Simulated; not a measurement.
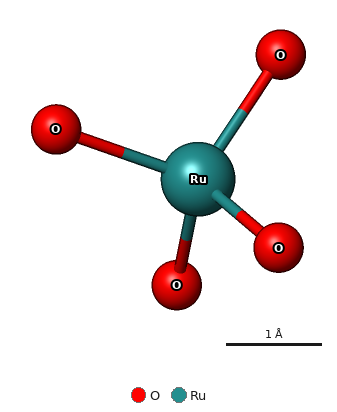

Fig. 1: The structure as given in the input (ball-and-stick view, seen at a tilt). Sticks mark near contacts.

## Molecular dynamics, with input and output: RuO$_{4}$ (part 1 of 4)

The run: molecular dynamics of RuO$_{4}$, SMILES [O]=[Ru](=[O])(=[O])=[O]. Method and program: RKS B3LYP/def2-SVP.

It belongs to a series of runs on one base structure; here: dynamics from the start.

**The input**
```yaml
crystal:
  periodic: [false, false, false]
  atoms:
    - { symbol: O, position_ang: [-0.847911, -0.289418, 1.419787] }
    - { symbol: Ru, position_ang: [0.0, 2.0e-06, 2.0e-06] }
    - { symbol: O, position_ang: [1.412514, -0.907357, -0.003128] }
    - { symbol: O, position_ang: [-0.947315, -0.434758, -1.316084] }
    - { symbol: O, position_ang: [0.382713, 1.631541, -0.100567] }
basis:
  gaussian: { orbitals: def2-SVP }
hamiltonian:
  xc: b3lyp
md:
  timestep: 2.0
  n_steps: 150
  ensemble: nve
  temperature: 700.0
  initial_velocities: maxwell_boltzmann
  seed: 121880
```

Launched with:
```bash
dft run input.yaml --threads 1 --pin off --max-ram 2048MiB --backend cpu --events-out ev --progress --plain --runs-dir out
```

**The program's output**
```
Engine: dft, aarch64-unknown-linux-gnu
Functional definition: B3LYP
  parameter a0 = 0.2
  parameter ax = 0.72
  parameter ac = 0.81
  exchange = (1 - a0 - ax)*slater_x + ax*b88_x + a0*exact_x
  correlation = (1 - ac)*vwn_rpa_c + ac*lyp_c
918 factors; integrals over basis functions are off by at most 9.2e-5 eV
mean field evaluation 1: about -10732.3903 eV, gradient 1.3e2 eV
mean field evaluation 2: about -10564.2305 eV, gradient 2.9e2 eV
mean field evaluation 4: about -10761.4869 eV, gradient 1.4e1 eV
mean field evaluation 8: about -10761.8880 eV, gradient 1.7e-1 eV
mean field evaluation 16: about -10761.9638 eV, gradient 1.3e-4 eV
mean field -10761.96377560 eV, -395.4948740324 hartree, gradient 1.5e-5 eV, S^2 0.000000; 0 other end points of the search recorded, 0 dependent functions left out
the calculation of the forces begins
reference -10761.96405109 eV, -395.4948841564 hartree; 24, 24 occupied and 63, 63 virtual orbitals, 918 factors
md step     0: t =     0.00 fs  T =   700.0 K  F+E_penalty+E_count = -10761.96377560 eV  E_kin = 0.271446 eV  conserved = -10761.69232961 eV  (32 SCF iters)
these checks for a lower state are left out or cut short: starts, cluster_reference, orbital_swaps, neighbouring_geometries, increment
918 factors; integrals over basis functions are off by at most 9.5e-5 eV
mean field -10761.95244373 eV, -395.4944575936 hartree, gradient 2.2e-5 eV, S^2 0.000000; 0 other end points of the search recorded, 0 dependent functions left out
the calculation of the forces begins
reference -10761.95271929 eV, -395.4944677202 hartree; 24, 24 occupied and 63, 63 virtual orbitals, 918 factors
md step     1: t =     2.00 fs  T =   671.6 K  F+E_penalty+E_count = -10761.95244373 eV  E_kin = 0.260428 eV  conserved = -10761.69201616 eV  (36 SCF iters)
[... from here on the SCF iterations and repeated set-up lines of each step are left out, up to the last step ...]
md step     2: t =     4.00 fs  T =   597.1 K  F+E_penalty+E_count = -10761.92290097 eV  E_kin = 0.231552 eV  conserved = -10761.69134882 eV  (37 SCF iters)
md step     3: t =     6.00 fs  T =   502.0 K  F+E_penalty+E_count = -10761.88534905 eV  E_kin = 0.194683 eV  conserved = -10761.69066641 eV  (37 SCF iters)
md step     4: t =     8.00 fs  T =   412.9 K  F+E_penalty+E_count = -10761.85038317 eV  E_kin = 0.160127 eV  conserved = -10761.69025605 eV  (37 SCF iters)
md step     5: t =    10.00 fs  T =   346.2 K  F+E_penalty+E_count = -10761.82448548 eV  E_kin = 0.134248 eV  conserved = -10761.69023761 eV  (37 SCF iters)
md step     6: t =    12.00 fs  T =   303.1 K  F+E_penalty+E_count = -10761.80808360 eV  E_kin = 0.117543 eV  conserved = -10761.69054014 eV  (38 SCF iters)
md step     7: t =    14.00 fs  T =   272.4 K  F+E_penalty+E_count = -10761.79657969 eV  E_kin = 0.105613 eV  conserved = -10761.69096685 eV  (38 SCF iters)
md step     8: t =    16.00 fs  T =   237.6 K  F+E_penalty+E_count = -10761.78342268 eV  E_kin = 0.092138 eV  conserved = -10761.69128436 eV  (38 SCF iters)
md step     9: t =    18.00 fs  T =   187.1 K  F+E_penalty+E_count = -10761.76384304 eV  E_kin = 0.072552 eV  conserved = -10761.69129125 eV  (38 SCF iters)
md step    10: t =    20.00 fs  T =   121.6 K  F+E_penalty+E_count = -10761.73803147 eV  E_kin = 0.047137 eV  conserved = -10761.69089429 eV  (38 SCF iters)
md step    11: t =    22.00 fs  T =    57.4 K  F+E_penalty+E_count = -10761.71246794 eV  E_kin = 0.022262 eV  conserved = -10761.69020561 eV  (39 SCF iters)
md step    12: t =    24.00 fs  T =    21.6 K  F+E_penalty+E_count = -10761.69796858 eV  E_kin = 0.008392 eV  conserved = -10761.68957685 eV  (40 SCF iters)
md step    13: t =    26.00 fs  T =    38.1 K  F+E_penalty+E_count = -10761.70419583 eV  E_kin = 0.014769 eV  conserved = -10761.68942634 eV  (40 SCF iters)
md step    14: t =    28.00 fs  T =   112.1 K  F+E_penalty+E_count = -10761.73337791 eV  E_kin = 0.043462 eV  conserved = -10761.68991578 eV  (38 SCF iters)
md step    15: t =    30.00 fs  T =   224.8 K  F+E_penalty+E_count = -10761.77795945 eV  E_kin = 0.087172 eV  conserved = -10761.69078774 eV  (38 SCF iters)
md step    16: t =    32.00 fs  T =   342.7 K  F+E_penalty+E_count = -10761.82446899 eV  E_kin = 0.132909 eV  conserved = -10761.69156037 eV  (37 SCF iters)
md step    17: t =    34.00 fs  T =   435.6 K  F+E_penalty+E_count = -10761.86078774 eV  E_kin = 0.168914 eV  conserved = -10761.69187393 eV  (33 SCF iters)
md step    18: t =    36.00 fs  T =   490.1 K  F+E_penalty+E_count = -10761.88173224 eV  E_kin = 0.190059 eV  conserved = -10761.69167340 eV  (37 SCF iters)
md step    19: t =    38.00 fs  T =   512.9 K  F+E_penalty+E_count = -10761.89006251 eV  E_kin = 0.198897 eV  conserved = -10761.69116586 eV  (37 SCF iters)
md step    20: t =    40.00 fs  T =   522.8 K  F+E_penalty+E_count = -10761.89338860 eV  E_kin = 0.202719 eV  conserved = -10761.69066996 eV  (37 SCF iters)
md step    21: t =    42.00 fs  T =   538.5 K  F+E_penalty+E_count = -10761.89925846 eV  E_kin = 0.208804 eV  conserved = -10761.69045447 eV  (37 SCF iters)
md step    22: t =    44.00 fs  T =   568.2 K  F+E_penalty+E_count = -10761.91095528 eV  E_kin = 0.220330 eV  conserved = -10761.69062528 eV  (37 SCF iters)
md step    23: t =    46.00 fs  T =   605.3 K  F+E_penalty+E_count = -10761.92581556 eV  E_kin = 0.234721 eV  conserved = -10761.69109466 eV  (37 SCF iters)
md step    24: t =    48.00 fs  T =   631.6 K  F+E_penalty+E_count = -10761.93655312 eV  E_kin = 0.244912 eV  conserved = -10761.69164070 eV  (37 SCF iters)
md step    25: t =    50.00 fs  T =   625.9 K  F+E_penalty+E_count = -10761.93472220 eV  E_kin = 0.242719 eV  conserved = -10761.69200348 eV  (35 SCF iters)
md step    26: t =    52.00 fs  T =   574.7 K  F+E_penalty+E_count = -10761.91483618 eV  E_kin = 0.222867 eV  conserved = -10761.69196955 eV  (37 SCF iters)
md step    27: t =    54.00 fs  T =   480.2 K  F+E_penalty+E_count = -10761.87767797 eV  E_kin = 0.186210 eV  conserved = -10761.69146771 eV  (37 SCF iters)
md step    28: t =    56.00 fs  T =   362.6 K  F+E_penalty+E_count = -10761.83126533 eV  E_kin = 0.140601 eV  conserved = -10761.69066447 eV  (37 SCF iters)
md step    29: t =    58.00 fs  T =   253.1 K  F+E_penalty+E_count = -10761.78810743 eV  E_kin = 0.098152 eV  conserved = -10761.68995548 eV  (37 SCF iters)
md step    30: t =    60.00 fs  T =   178.9 K  F+E_penalty+E_count = -10761.75910194 eV  E_kin = 0.069357 eV  conserved = -10761.68974464 eV  (38 SCF iters)
md step    31: t =    62.00 fs  T =   148.0 K  F+E_penalty+E_count = -10761.74750690 eV  E_kin = 0.057385 eV  conserved = -10761.69012233 eV  (38 SCF iters)
md step    32: t =    64.00 fs  T =   146.5 K  F+E_penalty+E_count = -10761.74760730 eV  E_kin = 0.056826 eV  conserved = -10761.69078087 eV  (38 SCF iters)
md step    33: t =    66.00 fs  T =   149.7 K  F+E_penalty+E_count = -10761.74930855 eV  E_kin = 0.058047 eV  conserved = -10761.69126133 eV  (38 SCF iters)
md step    34: t =    68.00 fs  T =   138.7 K  F+E_penalty+E_count = -10761.74506742 eV  E_kin = 0.053786 eV  conserved = -10761.69128180 eV  (38 SCF iters)
md step    35: t =    70.00 fs  T =   112.1 K  F+E_penalty+E_count = -10761.73431904 eV  E_kin = 0.043453 eV  conserved = -10761.69086627 eV  (34 SCF iters)
md step    36: t =    72.00 fs  T =    85.1 K  F+E_penalty+E_count = -10761.72326518 eV  E_kin = 0.032995 eV  conserved = -10761.69027059 eV  (39 SCF iters)
md step    37: t =    74.00 fs  T =    80.4 K  F+E_penalty+E_count = -10761.72100140 eV  E_kin = 0.031183 eV  conserved = -10761.68981856 eV  (39 SCF iters)
md step    38: t =    76.00 fs  T =   115.4 K  F+E_penalty+E_count = -10761.73448966 eV  E_kin = 0.044748 eV  conserved = -10761.68974119 eV  (39 SCF iters)
md step    39: t =    78.00 fs  T =   193.0 K  F+E_penalty+E_count = -10761.76493248 eV  E_kin = 0.074854 eV  conserved = -10761.69007821 eV  (38 SCF iters)
md step    40: t =    80.00 fs  T =   300.2 K  F+E_penalty+E_count = -10761.80709039 eV  E_kin = 0.116402 eV  conserved = -10761.69068856 eV  (38 SCF iters)
md step    41: t =    82.00 fs  T =   412.9 K  F+E_penalty+E_count = -10761.85144320 eV  E_kin = 0.160105 eV  conserved = -10761.69133789 eV  (38 SCF iters)
md step    42: t =    84.00 fs  T =   505.7 K  F+E_penalty+E_count = -10761.88789190 eV  E_kin = 0.196104 eV  conserved = -10761.69178750 eV  (37 SCF iters)
md step    43: t =    86.00 fs  T =   561.4 K  F+E_penalty+E_count = -10761.90956419 eV  E_kin = 0.217705 eV  conserved = -10761.69185928 eV  (36 SCF iters)
md step    44: t =    88.00 fs  T =   577.9 K  F+E_penalty+E_count = -10761.91558698 eV  E_kin = 0.224079 eV  conserved = -10761.69150824 eV  (37 SCF iters)
md step    45: t =    90.00 fs  T =   569.1 K  F+E_penalty+E_count = -10761.91160766 eV  E_kin = 0.220696 eV  conserved = -10761.69091191 eV  (37 SCF iters)
md step    46: t =    92.00 fs  T =   558.1 K  F+E_penalty+E_count = -10761.90687604 eV  E_kin = 0.216426 eV  conserved = -10761.69045014 eV  (36 SCF iters)
md step    47: t =    94.00 fs  T =   562.0 K  F+E_penalty+E_count = -10761.90841517 eV  E_kin = 0.217939 eV  conserved = -10761.69047628 eV  (37 SCF iters)
md step    48: t =    96.00 fs  T =   579.7 K  F+E_penalty+E_count = -10761.91580753 eV  E_kin = 0.224796 eV  conserved = -10761.69101158 eV  (37 SCF iters)
md step    49: t =    98.00 fs  T =   591.2 K  F+E_penalty+E_count = -10761.92095265 eV  E_kin = 0.229258 eV  conserved = -10761.69169458 eV  (37 SCF iters)
md step    50: t =   100.00 fs  T =   570.9 K  F+E_penalty+E_count = -10761.91344839 eV  E_kin = 0.221383 eV  conserved = -10761.69206554 eV  (37 SCF iters)
md step    51: t =   102.00 fs  T =   504.5 K  F+E_penalty+E_count = -10761.88752214 eV  E_kin = 0.195633 eV  conserved = -10761.69188898 eV  (37 SCF iters)
md step    52: t =   104.00 fs  T =   398.3 K  F+E_penalty+E_count = -10761.84572357 eV  E_kin = 0.154466 eV  conserved = -10761.69125738 eV  (37 SCF iters)
md step    53: t =   106.00 fs  T =   276.4 K  F+E_penalty+E_count = -10761.79766398 eV  E_kin = 0.107183 eV  conserved = -10761.69048101 eV  (37 SCF iters)
md step    54: t =   108.00 fs  T =   168.7 K  F+E_penalty+E_count = -10761.75532455 eV  E_kin = 0.065429 eV  conserved = -10761.68989602 eV  (35 SCF iters)
md step    55: t =   110.00 fs  T =    98.3 K  F+E_penalty+E_count = -10761.72784152 eV  E_kin = 0.038138 eV  conserved = -10761.68970395 eV  (38 SCF iters)
md step    56: t =   112.00 fs  T =    73.2 K  F+E_penalty+E_count = -10761.71830645 eV  E_kin = 0.028400 eV  conserved = -10761.68990596 eV  (39 SCF iters)
md step    57: t =   114.00 fs  T =    85.9 K  F+E_penalty+E_count = -10761.72364370 eV  E_kin = 0.033294 eV  conserved = -10761.69034985 eV  (39 SCF iters)
md step    58: t =   116.00 fs  T =   118.9 K  F+E_penalty+E_count = -10761.73693948 eV  E_kin = 0.046115 eV  conserved = -10761.69082455 eV  (38 SCF iters)
md step    59: t =   118.00 fs  T =   153.9 K  F+E_penalty+E_count = -10761.75080883 eV  E_kin = 0.059678 eV  conserved = -10761.69113055 eV  (38 SCF iters)
md step    60: t =   120.00 fs  T =   179.2 K  F+E_penalty+E_count = -10761.76062784 eV  E_kin = 0.069506 eV  conserved = -10761.69112184 eV  (38 SCF iters)
md step    61: t =   122.00 fs  T =   196.0 K  F+E_penalty+E_count = -10761.76679218 eV  E_kin = 0.076019 eV  conserved = -10761.69077339 eV  (38 SCF iters)
md step    62: t =   124.00 fs  T =   218.3 K  F+E_penalty+E_count = -10761.77490647 eV  E_kin = 0.084640 eV  conserved = -10761.69026641 eV  (38 SCF iters)
md step    63: t =   126.00 fs  T =   265.2 K  F+E_penalty+E_count = -10761.79279791 eV  E_kin = 0.102836 eV  conserved = -10761.68996183 eV  (38 SCF iters)
md step    64: t =   128.00 fs  T =   347.7 K  F+E_penalty+E_count = -10761.82498709 eV  E_kin = 0.134816 eV  conserved = -10761.69017132 eV  (38 SCF iters)
md step    65: t =   130.00 fs  T =   457.0 K  F+E_penalty+E_count = -10761.86810019 eV  E_kin = 0.177223 eV  conserved = -10761.69087683 eV  (37 SCF iters)
md step    66: t =   132.00 fs  T =   566.1 K  F+E_penalty+E_count = -10761.91123103 eV  E_kin = 0.219527 eV  conserved = -10761.69170370 eV  (37 SCF iters)
md step    67: t =   134.00 fs  T =   643.1 K  F+E_penalty+E_count = -10761.94156739 eV  E_kin = 0.249366 eV  conserved = -10761.69220120 eV  (36 SCF iters)
md step    68: t =   136.00 fs  T =   668.1 K  F+E_penalty+E_count = -10761.95122891 eV  E_kin = 0.259085 eV  conserved = -10761.69214394 eV  (36 SCF iters)
md step    69: t =   138.00 fs  T =   642.6 K  F+E_penalty+E_count = -10761.94080374 eV  E_kin = 0.249177 eV  conserved = -10761.69162674 eV  (36 SCF iters)
md step    70: t =   140.00 fs  T =   585.6 K  F+E_penalty+E_count = -10761.91803118 eV  E_kin = 0.227073 eV  conserved = -10761.69095807 eV  (37 SCF iters)
md step    71: t =   142.00 fs  T =   522.6 K  F+E_penalty+E_count = -10761.89312175 eV  E_kin = 0.202649 eV  conserved = -10761.69047267 eV  (37 SCF iters)
md step    72: t =   144.00 fs  T =   472.5 K  F+E_penalty+E_count = -10761.87358430 eV  E_kin = 0.183221 eV  conserved = -10761.69036321 eV  (37 SCF iters)
md step    73: t =   146.00 fs  T =   439.9 K  F+E_penalty+E_count = -10761.86119208 eV  E_kin = 0.170584 eV  conserved = -10761.69060802 eV  (34 SCF iters)
md step    74: t =   148.00 fs  T =   415.7 K  F+E_penalty+E_count = -10761.85222420 eV  E_kin = 0.161200 eV  conserved = -10761.69102417 eV  (37 SCF iters)
md step    75: t =   150.00 fs  T =   383.9 K  F+E_penalty+E_count = -10761.84025256 eV  E_kin = 0.148874 eV  conserved = -10761.69137882 eV  (37 SCF iters)
md step    76: t =   152.00 fs  T =   331.0 K  F+E_penalty+E_count = -10761.81981437 eV  E_kin = 0.128338 eV  conserved = -10761.69147645 eV  (37 SCF iters)
md step    77: t =   154.00 fs  T =   253.6 K  F+E_penalty+E_count = -10761.78955662 eV  E_kin = 0.098349 eV  conserved = -10761.69120785 eV  (38 SCF iters)
md step    78: t =   156.00 fs  T =   163.2 K  F+E_penalty+E_count = -10761.75390199 eV  E_kin = 0.063287 eV  conserved = -10761.69061544 eV  (38 SCF iters)
md step    79: t =   158.00 fs  T =    83.3 K  F+E_penalty+E_count = -10761.72223931 eV  E_kin = 0.032298 eV  conserved = -10761.68994092 eV  (38 SCF iters)
md step    80: t =   160.00 fs  T =    39.9 K  F+E_penalty+E_count = -10761.70503799 eV  E_kin = 0.015481 eV  conserved = -10761.68955689 eV  (38 SCF iters)
md step    81: t =   162.00 fs  T =    47.6 K  F+E_penalty+E_count = -10761.70816847 eV  E_kin = 0.018446 eV  conserved = -10761.68972223 eV  (39 SCF iters)
md step    82: t =   164.00 fs  T =    99.8 K  F+E_penalty+E_count = -10761.72907334 eV  E_kin = 0.038719 eV  conserved = -10761.69035479 eV  (39 SCF iters)
md step    83: t =   166.00 fs  T =   172.7 K  F+E_penalty+E_count = -10761.75804280 eV  E_kin = 0.066971 eV  conserved = -10761.69107138 eV  (37 SCF iters)
md step    84: t =   168.00 fs  T =   238.6 K  F+E_penalty+E_count = -10761.78400039 eV  E_kin = 0.092534 eV  conserved = -10761.69146597 eV  (38 SCF iters)
md step    85: t =   170.00 fs  T =   281.9 K  F+E_penalty+E_count = -10761.80069245 eV  E_kin = 0.109321 eV  conserved = -10761.69137159 eV  (37 SCF iters)
md step    86: t =   172.00 fs  T =   305.4 K  F+E_penalty+E_count = -10761.80933798 eV  E_kin = 0.118417 eV  conserved = -10761.69092072 eV  (37 SCF iters)
md step    87: t =   174.00 fs  T =   325.6 K  F+E_penalty+E_count = -10761.81668706 eV  E_kin = 0.126257 eV  conserved = -10761.69043050 eV  (37 SCF iters)
md step    88: t =   176.00 fs  T =   361.0 K  F+E_penalty+E_count = -10761.83019937 eV  E_kin = 0.139995 eV  conserved = -10761.69020461 eV  (37 SCF iters)
md step    89: t =   178.00 fs  T =   420.3 K  F+E_penalty+E_count = -10761.85335414 eV  E_kin = 0.162982 eV  conserved = -10761.69037168 eV  (38 SCF iters)
md step    90: t =   180.00 fs  T =   497.1 K  F+E_penalty+E_count = -10761.88360773 eV  E_kin = 0.192763 eV  conserved = -10761.69084495 eV  (37 SCF iters)
md step    91: t =   182.00 fs  T =   573.1 K  F+E_penalty+E_count = -10761.91364696 eV  E_kin = 0.222236 eV  conserved = -10761.69141120 eV  (36 SCF iters)
md step    92: t =   184.00 fs  T =   626.2 K  F+E_penalty+E_count = -10761.93467491 eV  E_kin = 0.242828 eV  conserved = -10761.69184672 eV  (33 SCF iters)
md step    93: t =   186.00 fs  T =   639.5 K  F+E_penalty+E_count = -10761.93996734 eV  E_kin = 0.247984 eV  conserved = -10761.69198333 eV  (36 SCF iters)
md step    94: t =   188.00 fs  T =   608.2 K  F+E_penalty+E_count = -10761.92758299 eV  E_kin = 0.235843 eV  conserved = -10761.69173958 eV  (37 SCF iters)
md step    95: t =   190.00 fs  T =   542.5 K  F+E_penalty+E_count = -10761.90156455 eV  E_kin = 0.210384 eV  conserved = -10761.69118066 eV  (37 SCF iters)
md step    96: t =   192.00 fs  T =   464.7 K  F+E_penalty+E_count = -10761.87075134 eV  E_kin = 0.180189 eV  conserved = -10761.69056193 eV  (37 SCF iters)
md step    97: t =   194.00 fs  T =   398.4 K  F+E_penalty+E_count = -10761.84473298 eV  E_kin = 0.154496 eV  conserved = -10761.69023694 eV  (37 SCF iters)
```

Time and hardware: the B3LYP/def2-SVP dynamics run behind this (5 atoms in its input) took 8.9 min on one thread of Arm Neoverse V2, with a peak memory of 0.17 GiB. The host was shared with other jobs. The program was a development build.
